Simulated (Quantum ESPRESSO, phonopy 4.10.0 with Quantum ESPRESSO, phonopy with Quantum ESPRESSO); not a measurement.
# WS2, 3 layers: zone-centre modes from displaced atoms

Is this structure of WS2, 3 layers stable at the zone centre?

Main program and level: Quantum ESPRESSO 7.5; DFT LDA, plane waves, GBRV ultrasoft pseudopotentials (first level).

**1. Set-up**

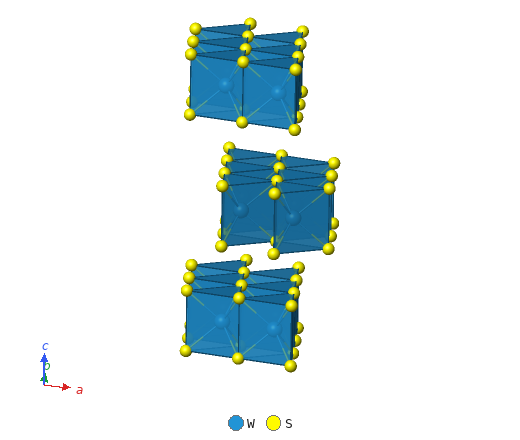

The cell as given, slightly off an axis (tungsten blue, sulfur yellow). 2×3×1 cells are drawn. Some periodic images of atoms are drawn too.

The cell holds 9 atoms: 3 W and 6 S. Its edges and angles: a = 3.155 Å, b = 3.155 Å, c = 30.460 Å, α = 90.0°, β = 90.0°, γ = 120.0°. Vacuum lies along c.

Coordinates:

```xyz
9
Lattice="1.5775 -2.7323 0.0000 1.5775 2.7323 0.0000 0.0000 0.0000 30.4600" Properties=species:S:1:pos:R:3
W     1.5775    0.9108    9.0700
W     1.5775   -0.9108   15.2300
W     1.5775    0.9108   21.3900
S     1.5775   -0.9108   10.6400
S     1.5775   -0.9108    7.5000
S     1.5775    0.9108   16.8000
S     1.5775    0.9108   13.6600
S     1.5775   -0.9108   22.9600
S     1.5775   -0.9108   19.8200
```

**2. Relaxing the cell, Quantum ESPRESSO LDA**

A level has its own equilibrium cell, which is sought here; levels that aren't relaxed below take the first one's cell. Plane waves with GBRV ultrasoft potentials: the basis doesn't move with the atoms and converges with the cutoff.

relax.py reads:

```python
import os
import numpy as np
from ase.io import read, write
from ase.calculators.espresso import Espresso, EspressoProfile
from ase.constraints import FixSymmetry
from ase.optimize import BFGS
from ase.filters import FrechetCellFilter

def calculator(label):
    return Espresso(profile=EspressoProfile(command='mpirun -n 8 pw.x -nk 8', pseudo_dir=os.path.abspath('pseudo')), directory=label,
                    pseudopotentials={'W': 'W.upf', 'S': 'S.upf'}, kpts=(9, 9, 1),
                    input_data=dict(ecutwfc=54.0, ecutrho=324.0, occupations='smearing', smearing='gaussian', degauss=0.002, conv_thr=1e-10,
                                    mixing_beta=0.7, electron_maxstep=200, tprnfor=True, tstress=True))

atoms = read('POSCAR')
atoms.set_constraint(FixSymmetry(atoms, symprec=1e-3))
atoms.calc = calculator('relax')
opt = BFGS(FrechetCellFilter(atoms, mask=[1, 1, 0, 0, 0, 1]), trajectory='relax.traj')
if not opt.run(fmax=0.002, steps=80):
    raise RuntimeError('relaxation not converged')
print('cell', atoms.cell.cellpar().round(4), 'volume per atom', round(atoms.get_volume() / len(atoms), 4))
```

POSCAR reads:

```
W  S 
 1.0000000000000000
     1.5774999999999999   -2.7323101489399035    0.0000000000000000
     1.5774999999999999    2.7323101489399035    0.0000000000000000
     0.0000000000000000    0.0000000000000000   30.4600000000000009
 W   S  
   3   6
Direct
  0.3333333333333333  0.6666666666666666  0.2977675640183847
  0.6666666666666666  0.3333333333333334  0.4999999999999999
  0.3333333333333333  0.6666666666666666  0.7022324359816152
  0.6666666666666666  0.3333333333333334  0.3493105712409718
  0.6666666666666666  0.3333333333333334  0.2462245567957977
  0.3333333333333333  0.6666666666666666  0.5515430072225870
  0.3333333333333333  0.6666666666666666  0.4484569927774130
  0.6666666666666666  0.3333333333333334  0.7537754432042022
  0.6666666666666666  0.3333333333333334  0.6506894287590281
```

The run is started by

```bash
$ python relax.py
```

The program printed:

```text
[banners, grids, parts of the stress and lines that vanish by symmetry left out]
[clock times left out]
Step          Energy          fmax
BFGS:    0    -8474.267925        0.422467
BFGS:    1    -8474.279962        0.360292
BFGS:    2    -8474.295079        0.173220
BFGS:    3    -8474.296520        0.157771
[...]
BFGS:   16    -8474.310065        0.003240
BFGS:   17    -8474.310075        0.000235
cell [  3.1275   3.1275  30.46    90.      90.     120.    ] volume per atom 28.6698
```

Elapsed: 24 min, on 8 MPI ranks of Arm Neoverse V1, shared host.

The steps of the relaxation:

| step | energy less that of the first step (eV) | largest force (eV/Å) | volume (Å³) |
| --- | --- | --- | --- |
| 1 | 0.0000 | 0.3644 | 262.58 |
| 2 | -0.0120 | 0.2391 | 262.23 |
| 3 | -0.0272 | 0.0885 | 261.06 |
| 4 | -0.0286 | 0.0972 | 260.84 |
| 5 | -0.0388 | 0.0967 | 258.06 |
| 6 | -0.0392 | 0.0426 | 257.88 |
| 7 | -0.0393 | 0.0113 | 257.85 |
| 8 | -0.0393 | 0.0152 | 257.86 |
| 9 | -0.0394 | 0.0542 | 257.88 |
| 10 | -0.0396 | 0.0826 | 257.91 |
| 11 | -0.0403 | 0.1229 | 257.97 |
| 12 | -0.0410 | 0.1253 | 258.03 |
| 13 | -0.0417 | 0.0732 | 258.06 |
| 14 | -0.0420 | 0.0363 | 258.04 |
| 15 | -0.0421 | 0.0167 | 258.02 |
| 16 | -0.0421 | 0.0101 | 258.02 |
| 17 | -0.0421 | 0.0032 | 258.03 |
| 18 | -0.0421 | 0.0002 | 258.03 |

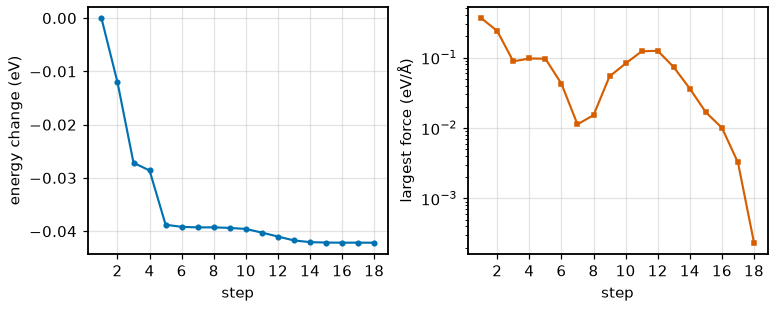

Energy and largest force along the relaxation.

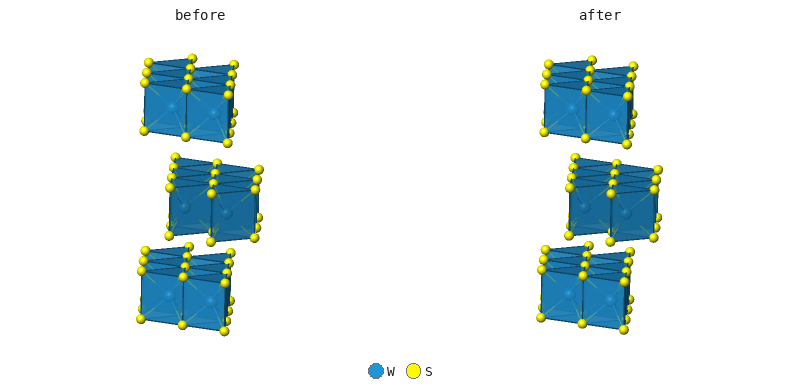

Before and after, at one scale.

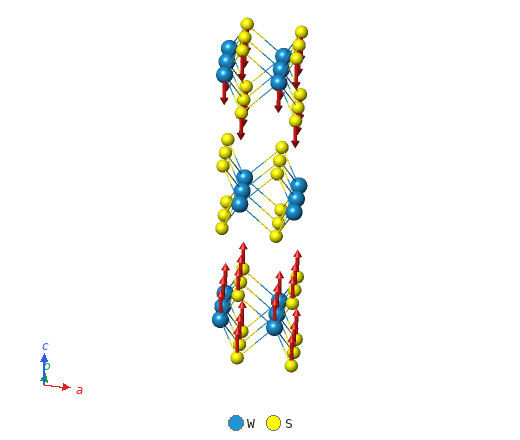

Displacements in the relaxation, exaggerated, measured against the changing cell; the longest in the cell stands for 0.10 Å. 2×3×1 cells are drawn.

```
cell as run  before  after  change
      a (Å)   3.155  3.128  -0.9 %
      b (Å)   3.155  3.128  -0.9 %
```

The atoms that moved most (Å, along periodic axes as changes of fractional coordinates times the final cell, across vacuum about the mean position):

| atom | dx | dy | dz | length |
| --- | --- | --- | --- | --- |
| S5 | 0.000 | 0.000 | 0.095 | 0.095 |
| S8 | 0.000 | 0.000 | -0.095 | 0.095 |
| W1 | 0.000 | 0.000 | 0.087 | 0.087 |
| W3 | 0.000 | 0.000 | -0.087 | 0.087 |
| S4 | 0.000 | 0.000 | 0.082 | 0.082 |
| S9 | 0.000 | 0.000 | -0.082 | 0.082 |
| S7 | 0.000 | 0.000 | 0.006 | 0.006 |
| S6 | 0.000 | 0.000 | -0.006 | 0.006 |

Final coordinates:

```cif
data_structure
_symmetry_space_group_name_H-M 'P 1'
_symmetry_Int_Tables_number 1
_cell_length_a 3.1275
_cell_length_b 3.1275
_cell_length_c 30.4600
_cell_angle_alpha 90.000
_cell_angle_beta 90.000
_cell_angle_gamma 120.000
_cell_volume 258.03
loop_
_atom_site_label
_atom_site_type_symbol
_atom_site_fract_x
_atom_site_fract_y
_atom_site_fract_z
_atom_site_occupancy
W1 W 0.33333 0.66667 0.30064 1
W2 W 0.66667 0.33333 0.50000 1
W3 W 0.33333 0.66667 0.69936 1
S4 S 0.66667 0.33333 0.35200 1
S5 S 0.66667 0.33333 0.24936 1
S6 S 0.33333 0.66667 0.55136 1
S7 S 0.33333 0.66667 0.44864 1
S8 S 0.66667 0.33333 0.75064 1
S9 S 0.66667 0.33333 0.64800 1
```

Numbers from this step:

```
area per atom : 0.941 Å²
```

The cutoff is raised for this step, since the stress converges more slowly than the forces and a low one would shrink the cell.

**3. Displaced cells, Quantum ESPRESSO LDA (own cell)**

At the zone centre all cells move alike, so single atoms of the unit cell are moved, by 0.02 Å along the few directions that symmetry leaves unlike.

forces.py reads:

```python
import os
import numpy as np
from ase.io import read, write
from ase.calculators.espresso import Espresso, EspressoProfile
from glob import glob

def calculator(label):
    return Espresso(profile=EspressoProfile(command='mpirun -n 8 pw.x -nk 8', pseudo_dir=os.path.abspath('pseudo')), directory=label,
                    pseudopotentials={'W': 'W.upf', 'S': 'S.upf'}, kpts=(9, 9, 1),
                    input_data=dict(ecutwfc=40.0, ecutrho=240.0, occupations='smearing', smearing='gaussian', degauss=0.002, conv_thr=1e-10,
                                    mixing_beta=0.7, electron_maxstep=200, tprnfor=True, tstress=False))

forces = []
for name in sorted(glob('POSCAR-*')):
    atoms = read(name, format='vasp')
    atoms.calc = calculator(name.replace('POSCAR', 'disp'))
    forces.append(atoms.get_forces())
    print(name, 'energy', round(atoms.get_potential_energy(), 6), 'eV  largest force', round(float(abs(forces[-1]).max()), 5), 'eV/A', flush=True)
np.save('forces.npy', np.array(forces))
```

POSCAR reads:

```
W  S 
 1.0000000000000000
     1.5637723860645194   -2.7085332241369606    0.0000000000000000
     1.5637723860645194    2.7085332241369606    0.0000000000000000
     0.0000000000000000    0.0000000000000000   30.4600000000000009
 W   S  
   3   6
Direct
  0.3333333333333334  0.6666666666666667  0.3006377000000000
  0.6666666666666667  0.3333333333333334  0.4999999999999999
  0.3333333333333334  0.6666666666666667  0.6993623000000000
  0.6666666666666667  0.3333333333333334  0.3520026999999999
  0.6666666666666667  0.3333333333333334  0.2493592000000000
  0.3333333333333334  0.6666666666666667  0.5513556999999999
  0.3333333333333334  0.6666666666666667  0.4486442999999999
  0.6666666666666667  0.3333333333333334  0.7506407999999999
  0.6666666666666667  0.3333333333333334  0.6479972999999999
```

displace.py reads:

```python
import phonopy
from phonopy.interface.calculator import read_crystal_structure, write_supercells_with_displacements

cell, info = read_crystal_structure('POSCAR', interface_mode='vasp')
ph = phonopy.Phonopy(cell, supercell_matrix=[1, 1, 1], primitive_matrix='P')
ph.generate_displacements(distance=0.02, is_diagonal=False)
write_supercells_with_displacements('vasp', ph.supercell, ph.supercells_with_displacements)
ph.save('phonopy_disp.yaml')
print(len(ph.supercells_with_displacements), 'displaced supercells of', len(ph.supercell), 'atoms')
```

The run is started by

```bash
$ python displace.py
$ python forces.py
```

The program printed:

```text
[banners, grids, parts of the stress and lines that vanish by symmetry left out]
POSCAR-001 energy -8474.069859 eV  largest force 0.39267 eV/A
POSCAR-002 energy -8474.067585 eV  largest force 0.68105 eV/A
[...]
POSCAR-013 energy -8474.070676 eV  largest force 0.37022 eV/A
POSCAR-014 energy -8474.070492 eV  largest force 0.38938 eV/A
```

The job ended after 17 min (8 MPI ranks).

The largest force components lie between 0.19 and 0.68 eV/Å. The forces are taken at 40 Ry, well under the cutoff of the relaxation, so they carry a larger basis error.

**4. Force constants by phonopy, Quantum ESPRESSO LDA (own cell)**

Forces over shifts give the constants, symmetry fills in the rest, and the drift of the forces is removed so that the acoustic modes vanish at Γ.

phonons.py reads:

```python
import numpy as np
import phonopy

ph = phonopy.load('phonopy_disp.yaml', produce_fc=False, is_nac=False)
f = np.load('forces.npy')
ph.forces = f - f.mean(axis=1, keepdims=True)
ph.produce_force_constants()
ph.symmetrize_force_constants()
ph.run_qpoints([[0, 0, 0]])
print('THz', np.round(ph.qpoints.frequencies[0], 3))
ph.set_irreps([0, 0, 0], degeneracy_tolerance=0.05)
ph.show_irreps()
```

The run is started by

```bash
$ python phonons.py
```

The program printed:

```text
THz [-0.    -0.     0.     0.432  0.432  0.66   0.745  0.745  1.156  8.932
  8.932  8.964  8.964  8.987  8.987 10.735 10.735 10.773 10.773 10.773
 10.773 12.576 12.619 12.663 13.189 13.243 13.254]

-------------------------------
  Irreducible representations
-------------------------------
q-point: [0. 0. 0.]
Point group: -6m2
Point group at q-point: -6m2

Original rotation matrices:

     1         2         3         4         5         6
 --------  --------  --------  --------  --------  --------
  1  0  0  -1  1  0   0 -1  0   1  0  0  -1  1  0   0 -1  0
  0  1  0  -1  0  0   1 -1  0   0  1  0  -1  0  0   1 -1  0
  0  0  1   0  0 -1   0  0  1   0  0 -1   0  0  1   0  0 -1

     7         8         9        10        11        12
 --------  --------  --------  --------  --------  --------
  0 -1  0   1  0  0  -1  1  0   0 -1  0   1  0  0  -1  1  0
 -1  0  0   1 -1  0   0  1  0  -1  0  0   1 -1  0   0  1  0
  0  0 -1   0  0  1   0  0 -1   0  0  1   0  0 -1   0  0  1

Transformation matrix:

 1.000 -0.000  0.000
-0.000  1.000  0.000
 0.000  0.000  1.000

Rotation matrices after transformation matrix:

     E        S3        C3        sgh       C3        S3
 --------  --------  --------  --------  --------  --------
  1  0  0  -1  1  0   0 -1  0   1  0  0  -1  1  0   0 -1  0
  0  1  0  -1  0  0   1 -1  0   0  1  0  -1  0  0   1 -1  0
  0  0  1   0  0 -1   0  0  1   0  0 -1   0  0  1   0  0 -1

    C'2       sgv       C'2       sgv       C'2       sgv
 --------  --------  --------  --------  --------  --------
  0 -1  0   1  0  0  -1  1  0   0 -1  0   1  0  0  -1  1  0
 -1  0  0   1 -1  0   0  1  0  -1  0  0   1 -1  0   0  1  0
  0  0 -1   0  0  1   0  0 -1   0  0  1   0  0 -1   0  0  1

Character table:

  1 (  -0.000): Not found. Try adjusting tolerance value in IRREPS.
    ( 3,   0.0) ( 2, 180.0) ( 0,   0.0) ( 1,   0.0) ( 0,   0.0) ( 2, 180.0)
    ( 1, 180.0) ( 1,   0.0) ( 1, 180.0) ( 1,   0.0) ( 1, 180.0) ( 1,   0.0)

  4 (   0.432): E''
    ( 2,   0.0) ( 1,   0.0) ( 1, 180.0) ( 2, 180.0) ( 1, 180.0) ( 1,   0.0)
    ( 0,   0.0) ( 0,   0.0) ( 0,   0.0) ( 0,   0.0) ( 0,   0.0) ( 0,   0.0)

  6 (   0.660): A1'
    ( 1,   0.0) ( 1,   0.0) ( 1,   0.0) ( 1,   0.0) ( 1,   0.0) ( 1,   0.0)
    ( 1,   0.0) ( 1,   0.0) ( 1,   0.0) ( 1,   0.0) ( 1,   0.0) ( 1,   0.0)

  7 (   0.745): E'
    ( 2,   0.0) ( 1, 180.0) ( 1, 180.0) ( 2,   0.0) ( 1, 180.0) ( 1, 180.0)
    ( 0,   0.0) ( 0,   0.0) ( 0,   0.0) ( 0,   0.0) ( 0,   0.0) ( 0,   0.0)

  9 (   1.156): A2''
    ( 1,   0.0) ( 1, 180.0) ( 1,   0.0) ( 1, 180.0) ( 1,   0.0) ( 1, 180.0)
    ( 1, 180.0) ( 1,   0.0) ( 1, 180.0) ( 1,   0.0) ( 1, 180.0) ( 1,   0.0)

 10 (   8.932): Not found. Try adjusting tolerance value in IRREPS.
    ( 6,   0.0) ( 1,   0.0) ( 3, 180.0) ( 2, 180.0) ( 3, 180.0) ( 1,   0.0)
    ( 0,   0.0) ( 0,   0.0) ( 0,   0.0) ( 0,   0.0) ( 0,   0.0) ( 0,   0.0)

 16 (  10.735): Not found. Try adjusting tolerance value in IRREPS.
    ( 6,   0.0) ( 1, 180.0) ( 3, 180.0) ( 2,   0.0) ( 3, 180.0) ( 1, 180.0)
    ( 0,   0.0) ( 0,   0.0) ( 0,   0.0) ( 0,   0.0) ( 0,   0.0) ( 0,   0.0)

 22 (  12.576): Not found. Try adjusting tolerance value in IRREPS.
    ( 3,   0.0) ( 1,   0.0) ( 3,   0.0) ( 1,   0.0) ( 3,   0.0) ( 1,   0.0)
    ( 1,   0.0) ( 3,   0.0) ( 1,   0.0) ( 3,   0.0) ( 1,   0.0) ( 3,   0.0)

 25 (  13.189): A2''
    ( 1,   0.0) ( 1, 180.0) ( 1,   0.0) ( 1, 180.0) ( 1,   0.0) ( 1, 180.0)
    ( 1, 180.0) ( 1,   0.0) ( 1, 180.0) ( 1,   0.0) ( 1, 180.0) ( 1,   0.0)

 26 (  13.243): Not found. Try adjusting tolerance value in IRREPS.
    ( 2,   0.0) ( 0,   0.0) ( 2,   0.0) ( 0,   0.0) ( 2,   0.0) ( 0,   0.0)
    ( 0,   0.0) ( 2,   0.0) ( 0,   0.0) ( 2,   0.0) ( 0,   0.0) ( 2,   0.0)
```

Numbers from this step:

```yaml
highest_optical_zone_centre_mode_no_lo_to_term: 442.1 cm⁻¹
lowest_optical_zone_centre_mode: 14.39 cm⁻¹
```

No LO-TO term; unit eigenvectors of the mass-weighted matrix. The modes at Γ (shares of kinetic energy by element, %):

```
mode  frequency (cm⁻¹)  W %  S %
   1               0.0   74   26
   2               0.0   74   26
   3               0.0   74   26
   4              14.4   74   26
   5              14.4   74   26
   6              22.0   74   26
   7              24.8   74   26
   8              24.8   74   26
   9              38.6   75   25
  10             297.9    0  100
  11             297.9    0  100
  12             299.0    0  100
  13             299.0    0  100
  14             299.8    0  100
  15             299.8    0  100
  16             358.1   26   74
  17             358.1   26   74
  18             359.3   26   74
  19             359.3   26   74
  20             359.3   26   74
  21             359.3   26   74
  22             419.5    0  100
  23             420.9    0  100
  24             422.4    0  100
  25             439.9   26   74
  26             441.7   26   74
  27             442.1   25   75
```

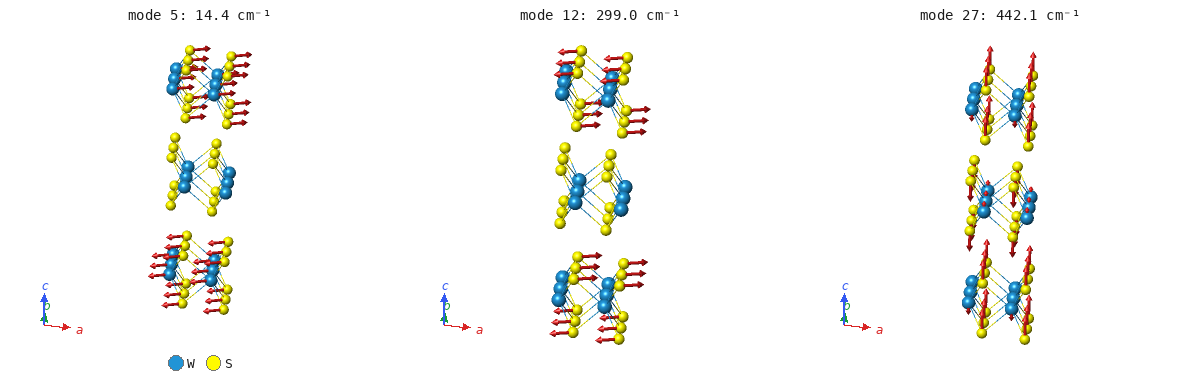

Displacement patterns of modes 5, 12 and 27 at Γ; arrows are exaggerated. 2×3×1 cells are drawn.

The lowest optical mode at Γ lies at 14 cm⁻¹. The 6 lowest optical modes, in which whole layers slide or breathe, lie at 14, 22, 25 and 39 cm⁻¹.

**5. The level's own cell, Quantum ESPRESSO PBEsol**

A level has its own equilibrium cell, which is sought here; levels that aren't relaxed below take the first one's cell. Plane waves with GBRV ultrasoft potentials: the basis doesn't move with the atoms and converges with the cutoff.

The potential files change with the level, under the same file names as before.

This step: DFT PBEsol, plane waves, GBRV ultrasoft pseudopotentials (Quantum ESPRESSO 7.5).

relax.py is that of step 2.

POSCAR is that of step 3.

The run is started by

```bash
$ python relax.py
```

The program printed:

```text
[banners, grids, parts of the stress and lines that vanish by symmetry left out]
[clock times left out]
Step          Energy          fmax
BFGS:    0    -8459.961195        0.309011
BFGS:    1    -8459.967117        0.262439
BFGS:    2    -8459.974934        0.132142
BFGS:    3    -8459.975981        0.111729
[...]
BFGS:   18    -8459.999839        0.002993
BFGS:   19    -8459.999839        0.000434
cell [  3.1466   3.1466  30.46    90.      90.     120.    ] volume per atom 29.02
```

Elapsed: 26 min, on 8 MPI ranks; 3.5 h of CPU time.

Step by step:

```csv
step,energy less that of the first step (eV),largest force (eV/Å),volume (Å³)
1,0.0000,0.2691,258.03
2,-0.0059,0.1782,258.28
3,-0.0137,0.0838,259.11
4,-0.0148,0.1024,259.34
5,-0.0203,0.1413,260.92
6,-0.0220,0.0955,261.62
7,-0.0225,0.0373,261.80
8,-0.0226,0.0316,261.76
9,-0.0228,0.0409,261.67
10,-0.0232,0.0615,261.53
11,-0.0242,0.0967,261.32
12,-0.0263,0.1626,261.04
13,-0.0300,0.2048,260.80
14,-0.0346,0.1717,260.80
15,-0.0376,0.0972,261.05
16,-0.0384,0.0712,261.23
17,-0.0386,0.0375,261.26
18,-0.0386,0.0096,261.22
19,-0.0386,0.0030,261.19
20,-0.0386,0.0004,261.18
```

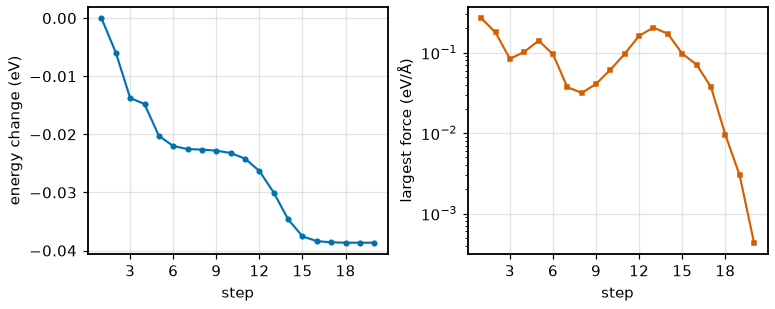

Energy and largest force along the relaxation.

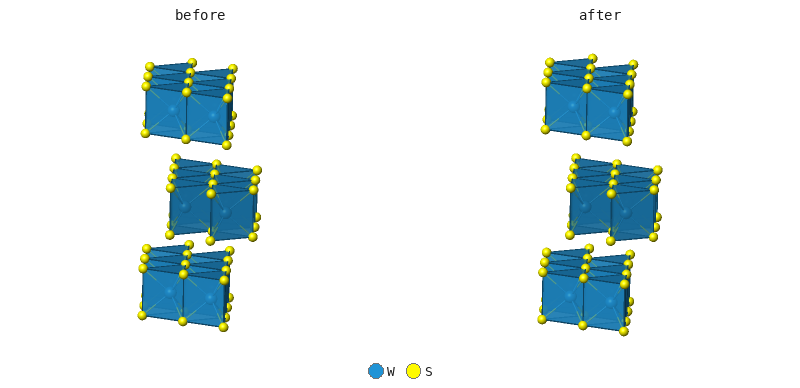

Before and after, at one scale.

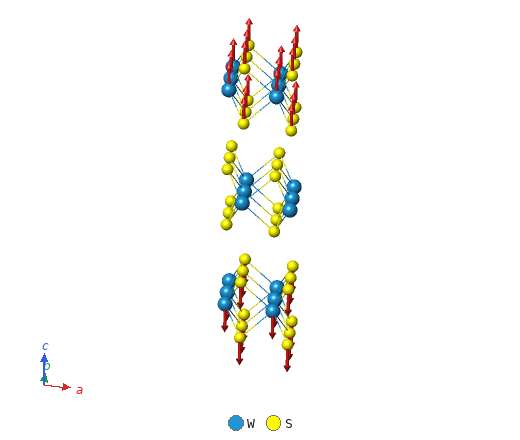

Displacements in the relaxation, exaggerated, measured against the changing cell; the longest in the cell stands for 0.27 Å. 2×3×1 cells are drawn.

```csv
cell as run,before,after,change
a (Å),3.128,3.147,+0.6 %
b (Å),3.128,3.147,+0.6 %
```

The atoms that moved most (Å, along periodic axes as changes of fractional coordinates times the final cell, across vacuum about the mean position):

```
atom     dx     dy      dz  length
  S8  0.000  0.000   0.269   0.269
  S5  0.000  0.000  -0.269   0.269
  W1  0.000  0.000  -0.263   0.263
  W3  0.000  0.000   0.263   0.263
  S4  0.000  0.000  -0.259   0.259
  S9  0.000  0.000   0.259   0.259
```

Final coordinates:

```xyz
9
Lattice="1.5733 -2.7250 0.0000 1.5733 2.7250 0.0000 0.0000 0.0000 30.4600" Properties=species:S:1:pos:R:3
W     1.5733    0.9083    8.8940
W     1.5733   -0.9083   15.2300
W     1.5733    0.9083   21.5660
S     1.5733   -0.9083   10.4631
S     1.5733   -0.9083    7.3261
S     1.5733    0.9083   16.7989
S     1.5733    0.9083   13.6611
S     1.5733   -0.9083   23.1339
S     1.5733   -0.9083   19.9969
```

Numbers from this step:

```yaml
area_per_atom: 0.953 Å²
```

The cutoff is raised for this step, since the stress converges more slowly than the forces and a low one would shrink the cell.

(Continued in part 2 of 2.)

[Host names and launcher messages were left out of these logs when they were recorded.]

[Logs are printed without paths, hosts, clocks, repeated set-up lines and the standing remarks that a program may print on its own settings, such as how far it seeks lower states.]

[Hosts, paths, dates, database ids (printed as entryN), source tags and the programs' standing remarks are cut or masked in the printed files.]
